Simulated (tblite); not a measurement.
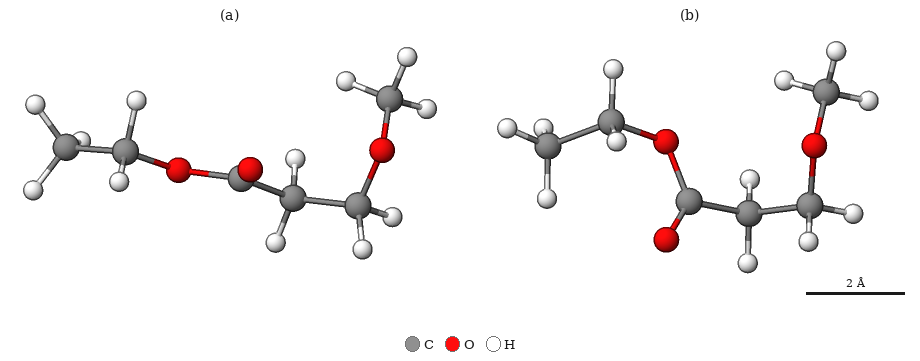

The structure of C6H12O3 before (left) and after (right) a relaxation, at one scale.

A ball-and-stick model, seen face on.

Method: tblite 0.8.0, GFN2-xTB geometry optimisation, gas phase. 

Summarise the run.

An O atom moves most after the best rigid fit: 1.87 Å. Largest moves by element: O 1.87 Å, H 1.14 Å, C 0.81 Å. Near-neighbour distances that change, for instance: C–C 1.486 → 1.542 Å, C–O 1.385 → 1.335 Å, C–O 1.252 → 1.202 Å, C–H 1.133 → 1.092 Å. Among the angles between lasting bonds that change: O–C–C 118.6° → 110.8°, C–O–C 124.5° → 117.2°, O–C–O 117.3° → 124.5°. Among other motions, groups turn about C–O by about 95°, C–C by about 80°, C–C by about 35°. After 183 geometry steps the energy has fallen by 0.869 eV.
